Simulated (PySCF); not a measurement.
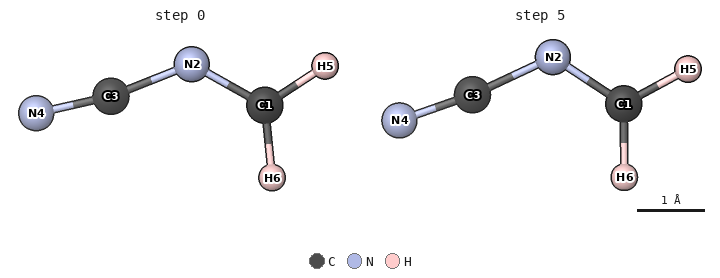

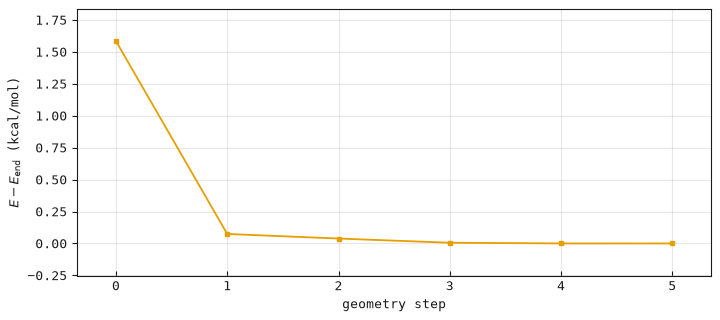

First and last geometry of a relaxation of C2H2N2, with the history of the run. The picture is a ball-and-stick view, seen face on.

The start comes from GFN2-xTB.

All numbers below come from PBE0-D3(BJ)/def2-SVP geometry optimisation, gas phase in PySCF. 

> Read the history and describe the run.

It converged. After 5 geometry steps the energy has fallen by 1.58 kcal/mol. N4 moves most after the best rigid fit: 0.12 Å. Largest moves by element: N 0.12 Å, H 0.12 Å, C 0.03 Å. Near-neighbour distances that change, for instance: N2–C3 1.305 → 1.333 Å, C1–N2 1.257 → 1.273 Å, C1–H5 1.082 → 1.097 Å, C3–N4 1.151 → 1.163 Å. Bond angles that change, for instance: C1–N2–C3 129.0° → 121.5°, N2–C3–N4 171.1° → 174.3°.

Time and hardware: the PBE0-D3(BJ)/def2-SVP geometry optimisation behind this (6 atoms in its input) took 20 s of wall time on one thread (processor not recorded).
